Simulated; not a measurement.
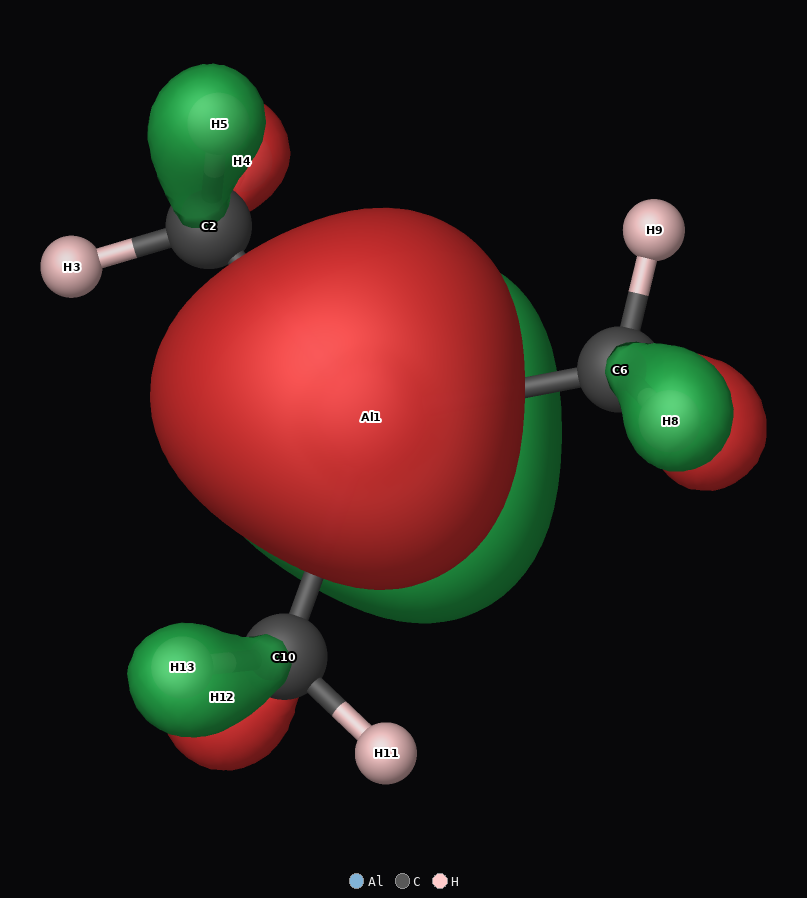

The picture shows: C₃H₉Al. The LUMO at ±0.1 Å⁻³ᐟ² (green and red are the two phases), seen across its widest extent.

Geometry: PBE-D4/def2-SVP.

These are results of an electronic-structure code, RKS PBE0-D4/def2-TZVP, not measurements.

```xyz
13

Al   -0.0003    0.0004   -0.0095
C     1.9730   -0.0215   -0.0156
H     2.4108   -1.0400   -0.0597
H     2.3748    0.4749    0.8957
H     2.3782    0.5575   -0.8746
C    -0.9683    1.7198   -0.0054
H    -1.5805    1.8233    0.9181
H    -1.6896    1.7758   -0.8502
H    -0.3074    2.6087   -0.0672
C    -1.0051   -1.6979    0.0116
H    -2.1067   -1.5700   -0.0161
H    -0.7601   -2.2890    0.9219
H    -0.7189   -2.3420   -0.8490
```

> Describe this orbital and give its energy.

Its weight (Hirshfeld) is mainly on Al1 (about 65 %), C2 (about 5 %), C6 (about 5 %) and C10 (about 5 %). Its energy is −0.40 eV.

The PBE0-D4/def2-TZVP single point behind this (13 atoms in its input) needed 1.9 s on 4 threads of Arm Neoverse V1. Command: `dft run in.yaml --threads 4 --pin off --events-out ev --progress --plain --max-ram 3916MiB`. The host was shared with other jobs. The program was a development build.
